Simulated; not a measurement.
linear Nb chain: transmission against energy.

Method: DFT revPBE, plane waves, PAW; transmission of a junction in a chain. Settings: stretch of the bond 0.7 Å, cutoff 420 eV, 1×1×5 k-mesh, smearing width 0.05 eV. The program's warnings: xc potential rough in thin density.

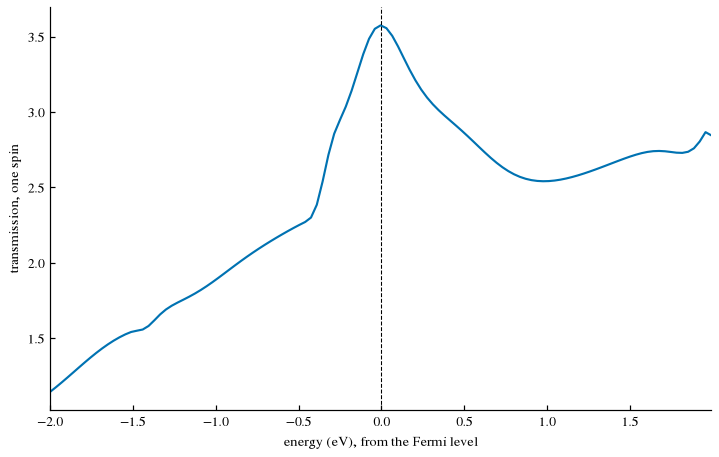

Transmission, one spin against energy.

Q: What does this show?

Each channel passes at most one electron wave, so a value between whole numbers means that at least one channel is partly reflected. The transmission at the Fermi level comes to 3.57.

The transmission, one spin by energy, zero at the Fermi level:

```
energy (eV)  transmission, one spin
     -2.000                    1.14
     -1.510                    1.54
     -0.985                    1.90
     -0.495                    2.25
     -0.005                    3.57
      0.485                    2.88
      1.010                    2.54
      1.500                    2.70
```

The run (SCF, transmission and DOS, revPBE, Nb, 12 atoms, k-mesh 1×1×5, cutoff 420 eV) took 28 s on 4 threads of Intel Xeon 6975P-C (Granite Rapids), shared host.

[Logs are printed without paths, hosts, clocks, repeated set-up lines and the standing remarks that a program may print on its own settings, such as how far it seeks lower states.]

[Hosts, paths, dates, database ids (printed as entryN), source tags and the programs' standing remarks are cut or masked in the printed files.]
